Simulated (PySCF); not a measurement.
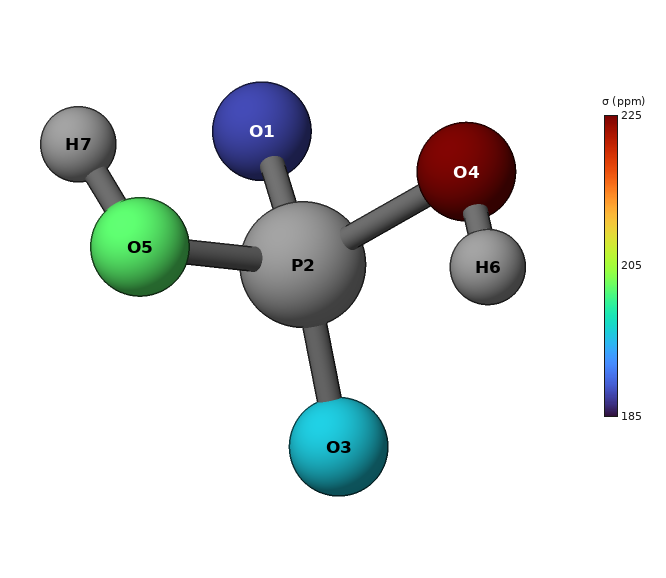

Atoms are coloured by their isotropic NMR shieldings (O only, the others grey). Charge −1, singlet. Geometry: a frame of a GFN2-xTB molecular-dynamics simulation, not a minimum. Level of theory: GIAO PBE0/pcSseg-1 NMR shielding, non-relativistic, gas phase (PySCF 2.14.0).

Which O atom is the most shielded (lowest chemical shift)?

O4 (224.7 ppm).

Which O atom is the least shielded (highest chemical shift)?

O1 (188.1 ppm).

How wide is the range of O shifts?

36.6 ppm.

Give the isotropic NMR shieldings of the O atoms atom by atom.

| atom | σ (ppm) |
| --- | --- |
| O1 | 188.1 |
| O3 | 196.0 |
| O4 | 224.7 |
| O5 | 202.0 |

Cost: the PBE0/pcSseg-1 NMR shielding run behind this (7 atoms in its input) needed 3.9 s of wall time on one thread of Arm Neoverse V2, with a peak memory of 0.47 GiB. The host was shared with other jobs, which can slow a run.
